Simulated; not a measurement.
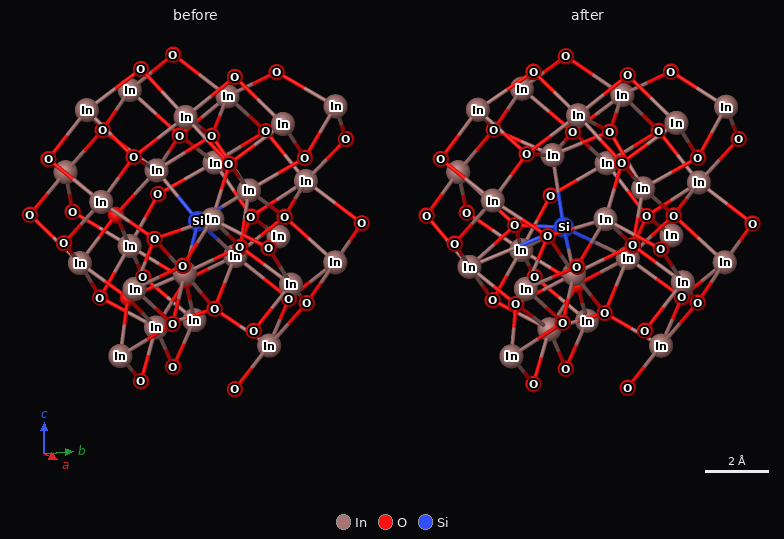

The structure of a defect cell of composition In$_{32}$O$_{47}$Si before (left) and after (right) a relaxation, at one scale.

Style: ball-and-stick. Shown: the atoms within 5.8 Å of the atom that moves most (axes of the cell of the calculation (origin shifted)), slightly off an axis.

Computed with an electronic-structure code, DFT, PBEsol, PAW, plane waves. (plane-wave cutoff 420 eV; k-point mesh 1 × 1 × 1; mesh shifted by (0.25, 0.25, 0.25); collinear spin; atoms relaxed in a fixed cell; force threshold 0.03 eV/Å; at most 80 steps)

Describe what moved and what it gained.

Answer. The largest move is that of the Si atom, 1.03 Å along [−3 −2 −1]. Largest moves by element: Si 1.03 Å, In 0.53 Å, O 0.41 Å. The lattice vectors keep their values. Near-neighbour distances that change, for instance: O–Si 2.976 → 1.735 Å, In–Si 2.199 → 3.316 Å, In–Si 3.987 → 3.209 Å, In–Si 4.036 → 3.277 Å. New bonds form, among them: O–Si (2.98 → 1.73 Å). Bonds break, among them: In–Si (2.20 → 3.32 Å). Bond angles that change, for instance: O–In–Si 166.3° → 118.6°, O–In–Si 79.2° → 105.1°, O–In–O 113.6° → 136.3°. After 12 geometry steps the energy has fallen by 5.245 eV per cell of the calculation. The largest force component goes from 4.3 to 0.009 eV/Å. The program noted that the starting moments weren't kept. The run may lie on a higher electronic state than the lowest, so the end point isn't shown to be the ground-state structure.

The PBEsol relaxation behind this (80 atoms in its input) needed 18 s (wall time) on one NVIDIA GB200 GPU, with 8 threads of Arm Neoverse V2. Command: `dft run in.yaml --threads 8 --pin off --max-ram 118750MiB --runs-dir r --events-out ev --progress --plain --backend cuda --devices 0, --max-vram 170GiB`. The host was shared, and the program was a development build.
